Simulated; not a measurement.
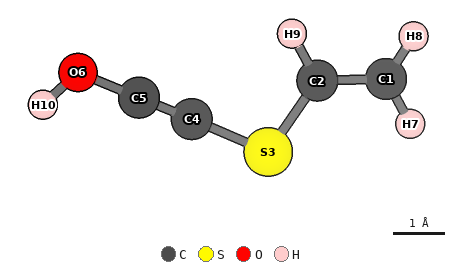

C4H4OS (coarse preliminary run), before the relaxation. The picture is a ball-and-stick view, seen from a free direction.

The start comes from a force field.

Method: RKS PBE-D4/def2-SVP.

The input:
```yaml
crystal:
  periodic: [false, false, false]
  atoms:
    - {symbol: C, position_ang: [0.335000, -2.551300, -0.628600]}
    - {symbol: C, position_ang: [0.106100, -1.252500, -0.218600]}
    - {symbol: S, position_ang: [0.314300, 0.098200, -1.292500]}
    - {symbol: C, position_ang: [0.054100, 1.336900, -0.180100]}
    - {symbol: C, position_ang: [-0.276900, 2.197800, 0.581800]}
    - {symbol: O, position_ang: [-0.566100, 3.191600, 1.458100]}
    - {symbol: H, position_ang: [0.610900, -2.736300, -1.654500]}
    - {symbol: H, position_ang: [0.172600, -3.323900, 0.029700]}
    - {symbol: H, position_ang: [-0.184800, -1.056900, 0.855100]}
    - {symbol: H, position_ang: [-0.482200, 4.045200, 1.052700]}
basis:
  gaussian: {orbitals: def2-SVP}
hamiltonian: {xc: pbe, dispersion: d4}
relax: {f_tol: 0.03, max_steps: 200}
```

Run as
```bash
dft run in.yaml --threads 4 --pin off --events-out ev --progress --plain --max-ram 10444MiB
```

> Where does the relaxation end?

After 16 accepted moves (18 points after the start) the energy has fallen by 11.2 kcal/mol. The largest force component goes from 4.2 to 0.023 eV/Å. The line search rejected the trial steps at points 4, 10 of the run, counted from 0. The forces were under the threshold at step 15 (counted from 0), but the run went on from there. The atom that moves furthest after the best rigid fit is H10 (0.73 Å). By element the largest moves are H 0.73 Å, O 0.45 Å, C 0.27 Å, S 0.16 Å. Some distances before and after: C1–H8 1.028 → 1.100 Å, C5–O6 1.356 → 1.307 Å, C2–S3 1.738 → 1.779 Å, C1–C2 1.381 → 1.346 Å. Among the angles between lasting bonds that change: C2–S3–C4 98.3° → 103.1°, S3–C2–H9 118.9° → 114.2°, C1–C2–H9 119.2° → 123.0°.

Step by step:

| step | E − E(0), kcal/mol | largest force component, eV/Å | note |
| --- | --- | --- | --- |
| 0 | 0.00 | 4.2022 |  |
| 1 | -6.81 | 1.3550 |  |
| 2 | -7.29 | 0.4511 |  |
| 3 | -7.82 | 0.4491 |  |
| 4 | -7.79 | 1.4543 | rejected |
| 5 | -8.38 | 0.3133 |  |
| 6 | -9.06 | 0.3920 |  |
| 7 | -10.03 | 0.4386 |  |
| 8 | -10.14 | 0.6377 |  |
| 9 | -10.69 | 0.3683 |  |
| 10 | -10.62 | 0.4968 | rejected |
| 11 | -10.85 | 0.1657 |  |
| 12 | -11.06 | 0.1291 |  |
| 13 | -11.07 | 0.2006 |  |
| 14 | -11.13 | 0.1086 |  |
| 15 | -11.16 | 0.0286 |  |
| 16 | -11.16 | 0.0314 |  |
| 17 | -11.17 | 0.0658 |  |
| 18 | -11.17 | 0.0234 |  |

The structure at the end:

```xyz
10

C     0.4066   -2.5639   -0.6166
C     0.0703   -1.3270   -0.2075
S     0.1522    0.0950   -1.2738
C    -0.1959    1.3725   -0.2340
C    -0.4141    2.3836    0.4330
O    -0.7614    3.4345    1.1289
H     0.7736   -2.7679   -1.6349
H     0.3151   -3.4171    0.0719
H    -0.2961   -1.1090    0.8088
H     0.0327    3.8482    1.5272
```

The end point in the same view:

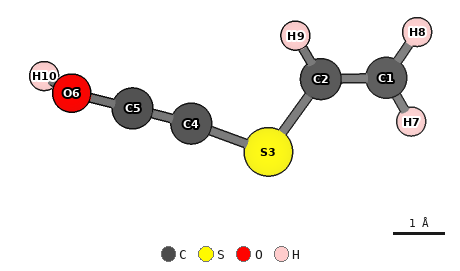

Time and hardware: the run behind this (10 atoms in its input) took 34 s of wall time on 4 threads of Arm Neoverse N1. The host was shared with other jobs. The program was a development build.
